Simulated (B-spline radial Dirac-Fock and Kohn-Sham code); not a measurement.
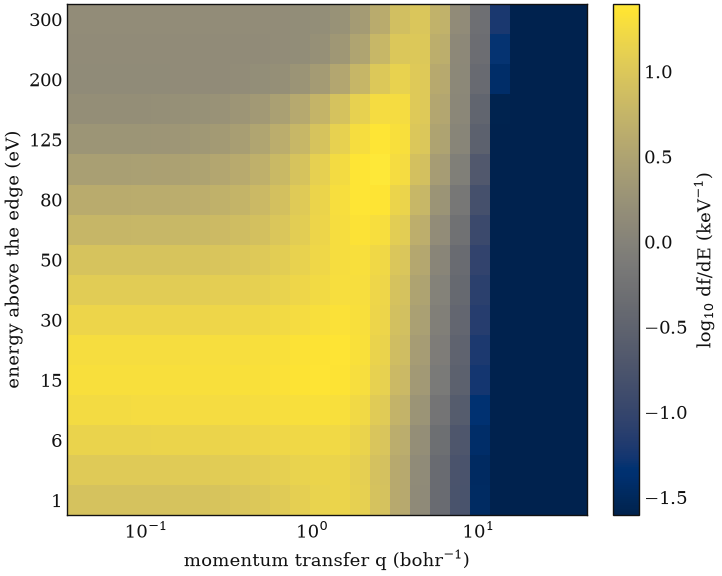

The generalised oscillator strength of one subshell against momentum transfer and energy above the edge (a Bethe surface; one row an energy, not to scale). It refers to neutral californium, O5 (5d5/2) edge at 122.0 eV. Computed with a B-spline radial code: first Born approximation, a Dirac–Hartree–Slater potential with a Latter tail, continuum alone (no white lines).

> Is there a maximum at finite q at 250 eV above the edge?

Yes, 9.98 keV⁻¹ near q = 4.4 bohr⁻¹.
